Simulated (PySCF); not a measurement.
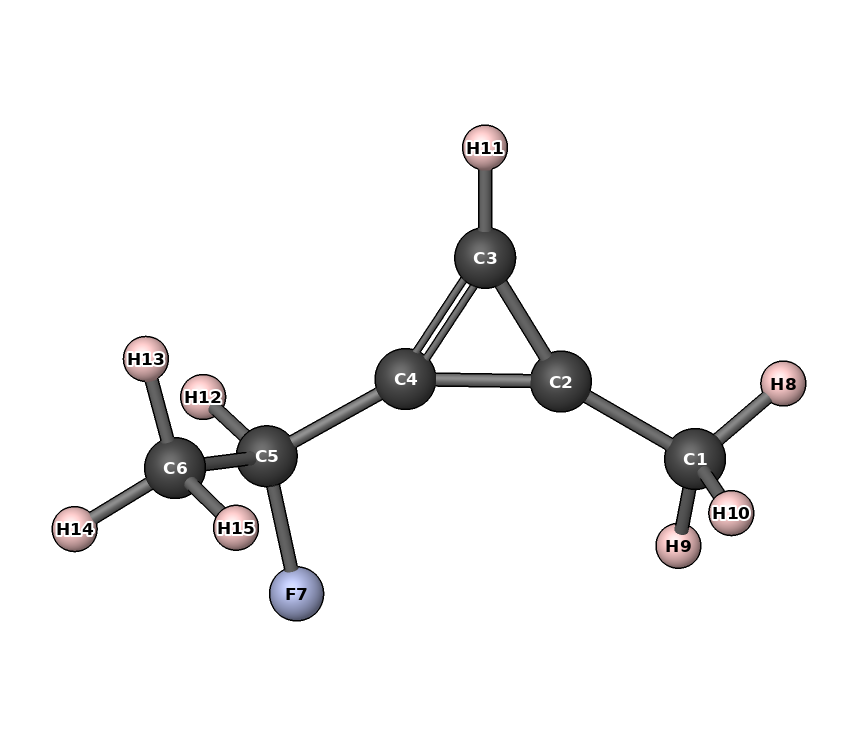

The questions are on isotropic NMR shieldings of the C atoms. State: charge +1, singlet. The computed structure is the end point of a GFN2-xTB optimisation. No frequency run is at hand to confirm it as a minimum. Method: GIAO PBE0/pcSseg-1 NMR shielding, non-relativistic, gas phase (PySCF 2.14.0).

List the isotropic NMR shieldings of the C atoms.

| atom | σ (ppm) |
| --- | --- |
| C1 | 171.8 |
| C2 | −6.0 |
| C3 | 15.4 |
| C4 | −9.3 |
| C5 | 96.2 |
| C6 | 164.8 |

Timing: the PBE0/pcSseg-1 NMR shielding run behind this (15 atoms in its input) needed 16 s of wall time on one thread of Arm Neoverse V2, with a peak memory of 0.75 GiB. The host was shared, so the time is rough.
